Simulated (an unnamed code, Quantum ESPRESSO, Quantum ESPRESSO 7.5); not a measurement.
# Ballistic transmission: Be chain with one bond drawn out by 0.6 Å

Aim: the zero-bias transmission with pwcond for this junction: Be chain with one bond drawn out by 0.6 Å.

Main program and level: Quantum ESPRESSO 7.5; plane-wave DFT, PBE, GBRV ultrasoft pseudopotentials (cross-check by the unnamed code with PAW datasets).

### Step 1. The starting structure

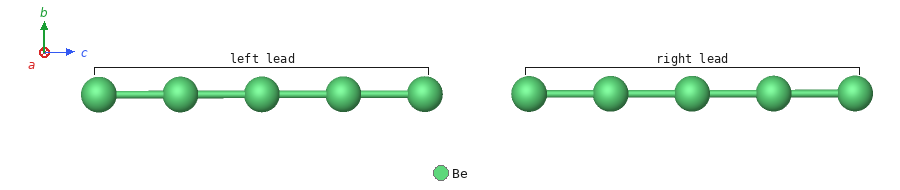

The cell as given, from the side, with the c axis across the page (beryllium green).

The cell holds 10 atoms: 10 Be. Cell: a = 7.500 Å, b = 7.500 Å, c = 22.100 Å, α = 90.0°, β = 90.0°, γ = 90.0°. Regions: left lead, 5 atoms (5 Be); right lead, 5 atoms (5 Be). Vacuum lies along a and b. The structure is stacked along c, and the current runs across the ab planes.

### Step 2. Self-consistent run

One periodic cell holds a stretch of lead, the junction and more lead; the atoms stay as built.

File scf.in:

```
&control
  prefix = 'scf'
  outdir = './out'
  pseudo_dir = './pseudo'
  calculation = 'scf'
  tprnfor = .true.
/
&system
  ibrav = 0
  nat = 10
  ntyp = 1
  ecutwfc = 34
  ecutrho = 170
  occupations = 'smearing'
  smearing = 'mv'
  degauss = 0.01
/
&electrons
  conv_thr = 1e-07
  mixing_beta = 0.25
  electron_maxstep = 120
  mixing_mode = 'local-TF'
/
ATOMIC_SPECIES
  Be  9.0122  be_pbe_v1.4.uspp.F.UPF
CELL_PARAMETERS angstrom
  7.50000000000000 0.00000000000000 0.00000000000000
  0.00000000000000 7.50000000000000 0.00000000000000
  0.00000000000000 0.00000000000000 22.10000000000000
ATOMIC_POSITIONS crystal
  Be  0.500000000000 0.500000000000 0.000000000000
  Be  0.500000000000 0.500000000000 0.097285067873
  Be  0.500000000000 0.500000000000 0.194570135747
  Be  0.500000000000 0.500000000000 0.291855203620
  Be  0.500000000000 0.500000000000 0.389140271493
  Be  0.500000000000 0.500000000000 0.513574660633
  Be  0.500000000000 0.500000000000 0.610859728507
  Be  0.500000000000 0.500000000000 0.708144796380
  Be  0.500000000000 0.500000000000 0.805429864253
  Be  0.500000000000 0.500000000000 0.902714932127
K_POINTS automatic
  1 1 3 0 0 0
```

On the command line:

```
$ OMP_NUM_THREADS=1 mpirun -n 2 pw.x -nk 1 -in scf.in > scf.out
```

What it wrote:

```text
Program PWSCF v.7.5 starts
[citation notice left out]

     Parallel version (MPI & OpenMP), running on       2 processor cores
     Number of MPI processes:                 2
     Threads/MPI process:                     1

     MPI processes distributed on     1 nodes
[...]
Current dimensions of program PWSCF are:
     Max number of different atomic species (ntypx) = 10
     Max number of k-points (npk) =  40000
     Max angular momentum in pseudopotentials (lmaxx) =  4
     Message from routine setup:
     using ibrav=0 with symmetry is DISCOURAGED, use correct ibrav instead

     R & G space division:  proc/nbgrp/npool/nimage =       2
     Subspace diagonalization in iterative solution of the eigenvalue problem:
     a serial algorithm will be used

     Parallelization info
     --------------------
     sticks:   dense  smooth     PW     G-vecs:    dense   smooth      PW
     Min        1354    1088    276               157062   112376   14446
     Max        1355    1089    277               157075   112387   14457
     Sum        2709    2177    553               314137   224763   28903

     Using Slab Decomposition

     bravais-lattice index     =            0
     lattice parameter (alat)  =      14.1729  a.u.
     unit-cell volume          =    8389.0233 (a.u.)^3
     number of atoms/cell      =           10
     number of atomic types    =            1
     number of electrons       =        40.00
     number of Kohn-Sham states=           24
     kinetic-energy cutoff     =      34.0000  Ry
     charge density cutoff     =     170.0000  Ry
     scf convergence threshold =      1.0E-07
     mixing beta               =       0.2500
     number of iterations used =            8  local-TF  mixing
     Exchange-correlation=  SLA  PW   PBX  PBC
                           (   1   4   3   4   0   0   0)

     celldm(1)=  14.172946  celldm(2)=   0.000000  celldm(3)=   0.000000
     celldm(4)=   0.000000  celldm(5)=   0.000000  celldm(6)=   0.000000

     crystal axes: (cart. coord. in units of alat)
               a(1) = (   1.000000   0.000000   0.000000 )
               a(2) = (   0.000000   1.000000   0.000000 )
               a(3) = (   0.000000   0.000000   2.946667 )

     reciprocal axes: (cart. coord. in units 2 pi/alat)
               b(1) = (  1.000000  0.000000  0.000000 )
               b(2) = (  0.000000  1.000000  0.000000 )
               b(3) = (  0.000000  0.000000  0.339367 )

     PseudoPot. # 1 for Be read from file:
     ./pseudo/be_pbe_v1.4.uspp.F.UPF
     Pseudo is Ultrasoft, Zval =  4.0
     Generated by new atomic code, or converted to UPF format
     Using radial grid of  769 points,  6 beta functions with:
                l(1) =   0
                l(2) =   0
                l(3) =   0
                l(4) =   1
                l(5) =   1
                l(6) =   2
     Q(r) pseudized with 10 coefficients,  rinner =    1.000   1.000   1.000
                                                       1.000   1.000

     atomic species   valence    mass     pseudopotential
     Be                4.00     9.01220     Be( 1.00)

      8 Sym. Ops. (no inversion) found

   Cartesian axes

     site n.     atom                  positions (alat units)
         1        Be     tau(   1) = (   0.5000000   0.5000000   0.0000000  )
         2        Be     tau(   2) = (   0.5000000   0.5000000   0.2866667  )
         3        Be     tau(   3) = (   0.5000000   0.5000000   0.5733333  )
         4        Be     tau(   4) = (   0.5000000   0.5000000   0.8600000  )
         5        Be     tau(   5) = (   0.5000000   0.5000000   1.1466667  )
         6        Be     tau(   6) = (   0.5000000   0.5000000   1.5133333  )
         7        Be     tau(   7) = (   0.5000000   0.5000000   1.8000000  )
         8        Be     tau(   8) = (   0.5000000   0.5000000   2.0866667  )
         9        Be     tau(   9) = (   0.5000000   0.5000000   2.3733333  )
        10        Be     tau(  10) = (   0.5000000   0.5000000   2.6600000  )

     number of k points=     2  Marzari-Vanderbilt smearing, width (Ry)=  0.0100
                       cart. coord. in units 2pi/alat
        k(    1) = (   0.0000000   0.0000000   0.0000000), wk =   0.6666667
        k(    2) = (   0.0000000   0.0000000   0.1131222), wk =   1.3333333

     Dense  grid:   314137 G-vectors     FFT dimensions: (  60,  60, 180)

     Smooth grid:   224763 G-vectors     FFT dimensions: (  54,  54, 160)

     Estimated max dynamical RAM per process >     489.60 MB

     Estimated total dynamical RAM >     979.20 MB

     Initial potential from superposition of free atoms

     starting charge      39.9984, renormalised to      40.0000

     negative rho (up, down):  8.950E-03 0.000E+00
     Starting wfcs are   50 randomized atomic wfcs

     total cpu time spent up to now is        2.8 secs

     per-process dynamical memory:   130.5 Mb

     Self-consistent Calculation

     iteration #  1     ecut=    34.00 Ry     beta= 0.25
     Davidson diagonalization with overlap
     ethr =  1.00E-02,  avg # of iterations =  2.0

     negative rho (up, down):  2.758E-03 0.000E+00

     total cpu time spent up to now is        8.1 secs

     total energy              =    -280.80110488 Ry
     estimated scf accuracy    <       0.63101302 Ry

     iteration #  2     ecut=    34.00 Ry     beta= 0.25
[...]
negative rho (up, down):  1.044E-05 0.000E+00

[...]
total energy              =    -280.59901550 Ry
     estimated scf accuracy    <       0.49286155 Ry

     iteration #  3     ecut=    34.00 Ry     beta= 0.25
[...]
Minimization algorithm failed to find Fermi energy: reverting to bisection
     Possible cause: smearing is larger than the electronic band-gap.

     negative rho (up, down):  2.479E-05 0.000E+00

[...]
total energy              =    -280.66380074 Ry
     estimated scf accuracy    <       0.04839487 Ry

     iteration #  4     ecut=    34.00 Ry     beta= 0.25
[...]
Minimization algorithm failed to find Fermi energy: reverting to bisection
     Possible cause: smearing is larger than the electronic band-gap.

     negative rho (up, down):  8.077E-04 0.000E+00

[...]
total energy              =    -280.64779556 Ry
     estimated scf accuracy    <       0.04084859 Ry

     iteration #  5     ecut=    34.00 Ry     beta= 0.25
[...]
Minimization algorithm failed to find Fermi energy: reverting to bisection
     Possible cause: smearing is larger than the electronic band-gap.

     negative rho (up, down):  7.383E-04 0.000E+00

[...]
total energy              =    -280.65173142 Ry
     estimated scf accuracy    <       0.00338281 Ry

     iteration #  6     ecut=    34.00 Ry     beta= 0.25
[...]
negative rho (up, down):  9.326E-03 0.000E+00

[...]
total energy              =    -280.65446497 Ry
     estimated scf accuracy    <       0.00091592 Ry

     iteration #  7     ecut=    34.00 Ry     beta= 0.25
[...]
negative rho (up, down):  1.228E-02 0.000E+00

[...]
total energy              =    -280.65499360 Ry
     estimated scf accuracy    <       0.00018984 Ry

     iteration #  8     ecut=    34.00 Ry     beta= 0.25
[...]
negative rho (up, down):  1.282E-02 0.000E+00

[...]
total energy              =    -280.65501607 Ry
     estimated scf accuracy    <       0.00039759 Ry

     iteration #  9     ecut=    34.00 Ry     beta= 0.25
[...]
negative rho (up, down):  1.294E-02 0.000E+00

[...]
total energy              =    -280.65504604 Ry
     estimated scf accuracy    <       0.00007153 Ry

     iteration # 10     ecut=    34.00 Ry     beta= 0.25
[...]
negative rho (up, down):  1.129E-02 0.000E+00

[...]
total energy              =    -280.65508777 Ry
     estimated scf accuracy    <       0.00006877 Ry

     iteration # 11     ecut=    34.00 Ry     beta= 0.25
[...]
negative rho (up, down):  1.277E-02 0.000E+00

[...]
total energy              =    -280.65493040 Ry
     estimated scf accuracy    <       0.00006962 Ry

     iteration # 12     ecut=    34.00 Ry     beta= 0.25
[...]
Minimization algorithm failed to find Fermi energy: reverting to bisection
     Possible cause: smearing is larger than the electronic band-gap.

     negative rho (up, down):  1.025E-02 0.000E+00

[...]
total energy              =    -280.65508440 Ry
     estimated scf accuracy    <       0.00001353 Ry

     iteration # 13     ecut=    34.00 Ry     beta= 0.25
[...]
Minimization algorithm failed to find Fermi energy: reverting to bisection
     Possible cause: smearing is larger than the electronic band-gap.

     negative rho (up, down):  1.088E-02 0.000E+00

[...]
total energy              =    -280.65505076 Ry
     estimated scf accuracy    <       0.00000449 Ry

     iteration # 14     ecut=    34.00 Ry     beta= 0.25
[...]
negative rho (up, down):  1.072E-02 0.000E+00

[...]
total energy              =    -280.65508702 Ry
     estimated scf accuracy    <       0.00000130 Ry

     iteration # 15     ecut=    34.00 Ry     beta= 0.25
[...]
negative rho (up, down):  1.076E-02 0.000E+00

[...]
total energy              =    -280.65507603 Ry
     estimated scf accuracy    <       0.00000188 Ry

     iteration # 16     ecut=    34.00 Ry     beta= 0.25
[...]
negative rho (up, down):  1.071E-02 0.000E+00

[...]
total energy              =    -280.65508183 Ry
     estimated scf accuracy    <       0.00000025 Ry

     iteration # 17     ecut=    34.00 Ry     beta= 0.25
[...]
negative rho (up, down):  1.072E-02 0.000E+00

[...]
End of self-consistent calculation

          k = 0.0000 0.0000 0.0000 ( 28085 PWs)   bands (ev):

  -103.5021-103.4995-103.0710-103.0660-103.0232-103.0191-103.0101-103.0074
  -103.0014-102.9981  -6.4121  -6.2334  -6.0516  -5.5832  -5.3312  -4.5615
    -4.2877  -3.3445  -3.1026  -2.4965  -2.1885  -2.1884  -1.9347  -1.9347

          k = 0.0000 0.0000 0.1131 ( 28090 PWs)   bands (ev):

  -103.5021-103.4995-103.0710-103.0660-103.0231-103.0190-103.0099-103.0075
  -103.0015-102.9984  -6.4043  -6.2663  -5.9861  -5.6992  -5.1751  -4.7721
    -4.0499  -3.5932  -2.8978  -2.5619  -2.1755  -2.1755  -1.9944  -1.9944

     the Fermi energy is    -2.4072 ev

!    total energy              =    -280.65508735 Ry
     estimated scf accuracy    <       0.00000006 Ry
     smearing contrib. (-TS)   =       0.00163257 Ry
     internal energy E=F+TS    =    -280.65671992 Ry

     The total energy is F=E-TS. E is the sum of the following terms:
     one-electron contribution =    -338.18665468 Ry
     hartree contribution      =     121.05909156 Ry
     xc contribution           =     -48.55243912 Ry
     ewald contribution        =     -14.97671768 Ry

     convergence has been achieved in  17 iterations

     Forces acting on atoms (cartesian axes, Ry/au):

     atom    1 type  1   force =     0.00000000    0.00000000   -0.00002787
     atom    2 type  1   force =     0.00000000    0.00000000    0.00017194
     atom    3 type  1   force =     0.00000000    0.00000000    0.00017202
     atom    4 type  1   force =     0.00000000    0.00000000    0.00016178
     atom    5 type  1   force =     0.00000000    0.00000000    0.05732266
     atom    6 type  1   force =     0.00000000    0.00000000   -0.05733884
     atom    7 type  1   force =     0.00000000    0.00000000    0.00019549
     atom    8 type  1   force =     0.00000000    0.00000000   -0.00052523
     atom    9 type  1   force =     0.00000000    0.00000000   -0.00005762
     atom   10 type  1   force =     0.00000000    0.00000000   -0.00007434

     Total force =     0.081080     Total SCF correction =     0.000175

[...]
=------------------------------------------------------------------------------=
   JOB DONE.
=------------------------------------------------------------------------------=
```

Elapsed: 89 s, on 2 MPI ranks of Arm Neoverse N1, shared host; peak memory 0.96 GiB; 3 min of CPU time.

Numbers from this step:

```
free energy  : -3818.5070 eV
Fermi energy : -2.407 eV
```

The program's own clock; routines nest. Time by routine:

```csv
routine,wall time (s),calls
PWSCF,88.36,1
electrons,84.25,1
c_bands,33.64,17
cegterg,31.93,34
h_psi,27.23,110
fftw,24.74,4906
mix_rho,22.71,17
vloc_psi,21.94,110
sum_band,15.59,17
ffts,14.24,2003
newd,9.56,18
calbec,3.86,152
v_of_rho,3.17,18
init_run,2.75,1
```

The run needed 17 iterations to bring the estimated error under 1e-07 Ry; the largest force on any atom, held or free, is 1.47 eV/Å.

(Part 1 of 3 ends here.)

[Logs are printed without paths, hosts, clocks, repeated set-up lines and the standing remarks that a program may print on its own settings, such as how far it seeks lower states.]

[Hosts, paths, dates, database ids (printed as entryN), source tags and the programs' standing remarks are cut or masked in the printed files.]

[Maps of the electrostatic potential energy from the unnamed code leave out the sawtooth potential of an applied field or a dipole correction, so their vacuum need not be flat; planar profiles and work functions include it.]
